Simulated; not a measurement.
## Run report: GaH2Cl, nudged elastic band

The run: nudged elastic band of GaH2Cl. Method and program: RKS r2SCAN/def2-SVP.

It belongs to a series of runs on one base structure; here: band between the two ends.

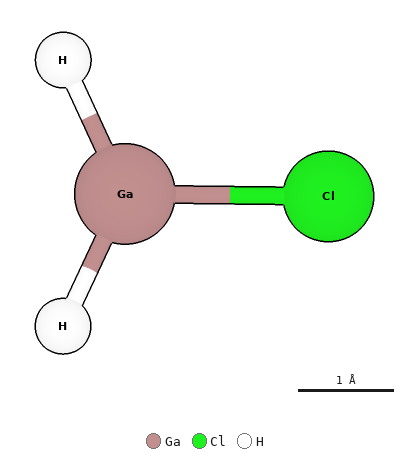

The starting structure (ball-and-stick view, seen at a tilt). Sticks mark near contacts. Bond lengths as drawn: Cl–Ga 2.16 Å and Ga–H 1.55 Å.

### Summary

| quantity | value |
| --- | --- |
| outcome | converged |
| highest image above the start | 2.309 eV |
| highest image above the end | 0.178 eV |
| hardware | 1 thread of Intel Xeon @ 2.50GHz (Skylake/Cascade Lake), 32 GiB of memory available, shared host |
| wall time | 4.2 min |
| peak memory | 0.13 GiB |

### Remarks

Whether the highest image is a saddle point, and of what order, was not checked.

### Input file
```yaml
crystal:
  periodic: [false, false, false]
  atoms:
    - { symbol: Ga, position_ang: [0.453306, 0.0, 0.073809] }
    - { symbol: Cl, position_ang: [0.821229, 0.0, 2.198178] }
    - { symbol: H, position_ang: [1.728921, 0.0, -0.811535] }
    - { symbol: H, position_ang: [-1.045856, 0.0, -0.330252] }
basis:
  gaussian: { orbitals: def2-SVP }
hamiltonian:
  xc: r2scan
neb:
  order_check: false
  images: 9
  f_tol: 0.05
  max_iterations: 57
  final_atoms:
    - { symbol: Ga, position_ang: [0.0795059, 0.0, -0.88380516] }
    - { symbol: Cl, position_ang: [1.54882205, 0.0, 1.83866494] }
    - { symbol: H, position_ang: [1.81720136, 0.0, 0.54100699] }
    - { symbol: H, position_ang: [-1.4879293, 0.0, -0.36566677] }
  initial_path:
    images:
      - { positions_ang: [[0.453306, 0.0, 0.073809], [0.821229, 0.0, 2.198178], [1.728921, 0.0, -0.811535], [-1.045856, 0.0, -0.330252]] }
      - { positions_ang: [[0.3626107, 0.0, 0.0591063], [0.96667684, 0.0, 2.13571458], [1.7370461, 0.0, -0.64364259], [-1.10873364, 0.0, -0.4209783]] }
      - { positions_ang: [[0.2719154, 0.0, 0.04440361], [1.11212467, 0.0, 2.07325115], [1.7451712, 0.0, -0.47575017], [-1.17161128, 0.0, -0.51170459]] }
      - { positions_ang: [[0.1812201, 0.0, 0.02970091], [1.25757251, 0.0, 2.01078773], [1.7532963, 0.0, -0.30785776], [-1.23448891, 0.0, -0.60243089]] }
      - { positions_ang: [[0.0905248, 0.0, 0.01499822], [1.40302035, 0.0, 1.94832431], [1.7614214, 0.0, -0.13996534], [-1.29736655, 0.0, -0.69315718]] }
      - { positions_ang: [[-0.0001705, 0.0, 0.00029552], [1.54846818, 0.0, 1.88586088], [1.76954651, 0.0, 0.02792707], [-1.36024419, 0.0, -0.78388348]] }
      - { positions_ang: [[0.01576478, 0.0, -0.17652461], [1.54853896, 0.0, 1.8764217], [1.77907748, 0.0, 0.13054306], [-1.38578121, 0.0, -0.70024014]] }
      - { positions_ang: [[0.03170006, 0.0, -0.35334475], [1.54860973, 0.0, 1.86698251], [1.78860845, 0.0, 0.23315904], [-1.41131824, 0.0, -0.6165968]] }
      - { positions_ang: [[0.04763534, 0.0, -0.53016489], [1.5486805, 0.0, 1.85754332], [1.79813942, 0.0, 0.33577502], [-1.43685526, 0.0, -0.53295345]] }
      - { positions_ang: [[0.06357062, 0.0, -0.70698502], [1.54875127, 0.0, 1.84810413], [1.80767039, 0.0, 0.43839101], [-1.46239228, 0.0, -0.44931011]] }
      - { positions_ang: [[0.0795059, 0.0, -0.88380516], [1.54882205, 0.0, 1.83866494], [1.81720136, 0.0, 0.54100699], [-1.4879293, 0.0, -0.36566677]] }
```

Command:
```bash
dft run input.yaml --threads 1 --pin off --max-ram 2048MiB --backend cpu --events-out ev --progress --plain --runs-dir out
```

### Output
```
Engine: dft, x86_64-unknown-linux-gnu
Functional definition: r2SCAN
  parameter k0 = 0.174
  parameter k1 = 0.065
  parameter a1 = 4.9479
  exchange = r2scan_x(k0 = k0, k1 = k1, a1 = a1)
  correlation = r2scan_c
666 factors; their error is unknown
mean field evaluation 1: about -64921.6942 eV, gradient 2.6e1 eV
mean field evaluation 2: about -64920.9574 eV, gradient 3.6e1 eV
mean field evaluation 4: about -64922.6815 eV, gradient 9.9e-1 eV
mean field evaluation 8: about -64922.6475 eV, gradient 2.7e-2 eV
mean field -64922.64753029 eV, -2385.8632905872 hartree, gradient 2.1e-5 eV, S^2 0.000000; 0 other end points of the search recorded, 0 dependent functions left out
the calculation of the forces begins
reference -64922.64753985 eV, -2385.8632909384 hartree; 25, 25 occupied and 35, 35 virtual orbitals, 666 factors
666 factors; their error is unknown
mean field evaluation 16: about -64919.8675 eV, gradient 1.9e1 eV
mean field -64920.51730620 eV, -2385.7850062956 hartree, gradient 1.3e-5 eV, S^2 0.000000; 0 other end points of the search recorded, 0 dependent functions left out
[... from here on the field's lines of each further geometry are left out, up to the last ...]
NEB iter   1: max|band force component| = 3.889e0 eV/Å  barrier→ = 2.9989 eV  barrier← = 0.8686 eV  Δτ_max = 0.1931 Å  (300 SCF iters)
NEB iter   2: max|band force component| = 1.499e0 eV/Å  barrier→ = 2.3722 eV  barrier← = 0.2420 eV  Δτ_max = 0.1754 Å  (275 SCF iters)
NEB iter   3: max|band force component| = 5.016e-1 eV/Å  barrier→ = 2.3343 eV  barrier← = 0.2041 eV  Δτ_max = 0.1021 Å  (262 SCF iters)
NEB iter   4: max|band force component| = 4.508e-1 eV/Å  barrier→ = 2.3115 eV  barrier← = 0.1813 eV  CI = image 7  Δτ_max = 0.0739 Å  (254 SCF iters)
NEB iter   5: max|band force component| = 2.225e-1 eV/Å  barrier→ = 2.3087 eV  barrier← = 0.1785 eV  CI = image 7  Δτ_max = 0.0101 Å  (260 SCF iters)
NEB iter   6: max|band force component| = 8.454e-2 eV/Å  barrier→ = 2.3086 eV  barrier← = 0.1784 eV  CI = image 7  Δτ_max = 0.0041 Å  (243 SCF iters)
the calculation of the forces begins
reference -64920.50558360 eV, -2385.7845754981 hartree; 25, 25 occupied and 35, 35 virtual orbitals, 666 factors
666 factors; their error is unknown
mean field evaluation 704: about -64920.3389 eV, gradient 1.8e-5 eV
mean field -64920.33890078 eV, -2385.7784500175 hartree, gradient 1.8e-5 eV, S^2 0.000000; 1 other end points of the search recorded, 0 dependent functions left out
the calculation of the forces begins
reference -64920.33890973 eV, -2385.7784503465 hartree; 25, 25 occupied and 35, 35 virtual orbitals, 666 factors
NEB iter   7: max|band force component| = 1.129e-2 eV/Å  barrier→ = 2.3086 eV  barrier← = 0.1784 eV  CI = image 7  Δτ_max = 0.0000 Å  (469 SCF iters)
```

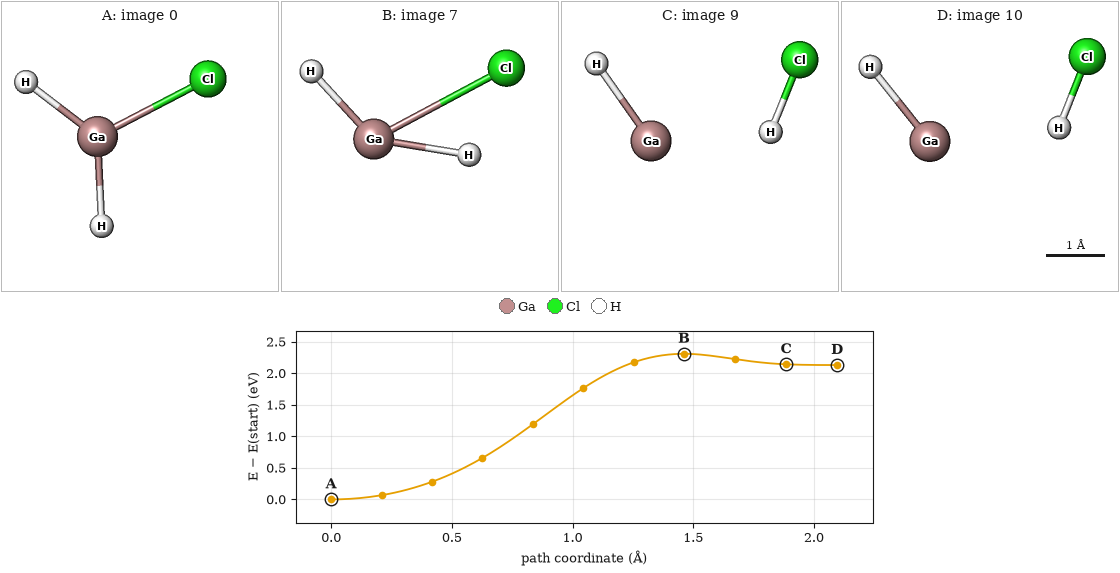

Images of the last band (counted from 0; ball-and-stick, seen on its broad side) above the energy along the path; the line is a cubic interpolation that uses the forces. The highest image is number 7, 2.309 eV above the start and 0.178 eV above the end (the climbing image); the end lies 2.130 eV above the start. The path is 2.10 Å long. The band converged in 7 iterations.

```
Total energy: -64920.33890973 eV, -2385.7784503465 hartree
Atom 0 at     0.248228    -0.000000    -0.577545 Å, force    -0.002001     0.000000     0.000316 eV/Å
Atom 1 at     1.308940     0.000000     1.797876 Å, force     0.000181    -0.000000    -0.000435 eV/Å
Atom 2 at     1.720733    -0.000000     0.216738 Å, force    -0.000224     0.000000     0.000478 eV/Å
Atom 3 at    -1.320300     0.000000    -0.306869 Å, force     0.002043     0.000000    -0.000358 eV/Å
Dipole moment:    -0.151373    -0.000000    -0.442506 e Å
this run last wrote the band of iteration 7 to [file]
```

### The last band as extended XYZ (Å, eV, eV/Å)
```
4
Properties=species:S:1:pos:R:3:forces:R:3 image=0 energy=-64922.64753
Ga    0.4533    0.0000    0.0738    0.0002   0.0000  -0.0021
Cl    0.8212    0.0000    2.1982    0.0008   0.0000   0.0018
H     1.7289    0.0000   -0.8115   -0.0014   0.0000   0.0010
H    -1.0459    0.0000   -0.3303    0.0004   0.0000  -0.0006
4
Properties=species:S:1:pos:R:3:forces:R:3 image=1 energy=-64922.58063
Ga    0.3957    0.0000    0.0314    0.1427   0.0000   0.1881
Cl    0.9067    0.0000    2.1257   -0.2359   0.0000   0.2585
H     1.7703    0.0000   -0.6739   -0.1013   0.0000  -0.4520
H    -1.1152    0.0000   -0.3529    0.1945   0.0000   0.0055
4
Properties=species:S:1:pos:R:3:forces:R:3 image=2 energy=-64922.36768
Ga    0.3514    0.0000   -0.0290    0.2281   0.0000   0.5433
Cl    0.9759    0.0000    2.0452   -0.4712   0.0000   0.5209
H     1.8054    0.0000   -0.5256   -0.0922   0.0000  -1.0040
H    -1.1751    0.0000   -0.3603    0.3352   0.0000  -0.0602
4
Properties=species:S:1:pos:R:3:forces:R:3 image=3 energy=-64921.98973
Ga    0.3195    0.0000   -0.1106    0.2557   0.0000   1.1047
Cl    1.0378    0.0000    1.9705   -0.7446   0.0000   0.6424
H     1.8223    0.0000   -0.3697    0.0948   0.0000  -1.5855
H    -1.2220    0.0000   -0.3600    0.3940   0.0000  -0.1615
4
Properties=species:S:1:pos:R:3:forces:R:3 image=4 energy=-64921.45572
Ga    0.2976    0.0000   -0.2152    0.2421   0.0000   1.5904
Cl    1.1004    0.0000    1.9132   -0.9557   0.0000   0.5759
H     1.8157    0.0000   -0.2151    0.3524   0.0000  -1.9246
H    -1.2560    0.0000   -0.3528    0.3612   0.0000  -0.2417
4
Properties=species:S:1:pos:R:3:forces:R:3 image=5 energy=-64920.88368
Ga    0.2810    0.0000   -0.3345    0.2016   0.0000   1.4661
Cl    1.1673    0.0000    1.8726   -0.8649   0.0000   0.4414
H     1.7902    0.0000   -0.0681    0.4112   0.0000  -1.6838
H    -1.2809    0.0000   -0.3399    0.2521   0.0000  -0.2237
4
Properties=species:S:1:pos:R:3:forces:R:3 image=6 energy=-64920.47416
Ga    0.2660    0.0000   -0.4575    0.1186   0.0000   0.7658
Cl    1.2379    0.0000    1.8376   -0.4582   0.0000   0.2572
H     1.7551    0.0000    0.0738    0.2157   0.0000  -0.9075
H    -1.3014    0.0000   -0.3237    0.1239   0.0000  -0.1154
4
Properties=species:S:1:pos:R:3:forces:R:3 image=7 energy=-64920.33890
Ga    0.2482    0.0000   -0.5775   -0.0020   0.0000   0.0003
Cl    1.3089    0.0000    1.7979    0.0002   0.0000  -0.0004
H     1.7207    0.0000    0.2167   -0.0002   0.0000   0.0005
H    -1.3203    0.0000   -0.3069    0.0020   0.0000  -0.0004
4
Properties=species:S:1:pos:R:3:forces:R:3 image=8 energy=-64920.42378
Ga    0.2136    0.0000   -0.7062   -0.0939   0.0000  -0.3532
Cl    1.3782    0.0000    1.7646    0.1838   0.0000  -0.0885
H     1.7123    0.0000    0.3577   -0.0222   0.0000   0.3904
H    -1.3465    0.0000   -0.2859   -0.0677   0.0000   0.0513
4
Properties=species:S:1:pos:R:3:forces:R:3 image=9 energy=-64920.50558
Ga    0.1479    0.0000   -0.8424   -0.0509   0.0000  -0.1149
Cl    1.4486    0.0000    1.7843    0.0563   0.0000   0.0200
H     1.7534    0.0000    0.4703    0.0346   0.0000   0.0925
H    -1.3922    0.0000   -0.2819   -0.0400   0.0000   0.0024
4
Properties=species:S:1:pos:R:3:forces:R:3 image=10 energy=-64920.51731
Ga    0.0795    0.0000   -0.8838   -0.0034   0.0000  -0.0200
Cl    1.5488    0.0000    1.8387   -0.0060   0.0000  -0.0046
H     1.8172    0.0000    0.5410    0.0031   0.0000   0.0111
H    -1.4879    0.0000   -0.3657    0.0063   0.0000   0.0135
```
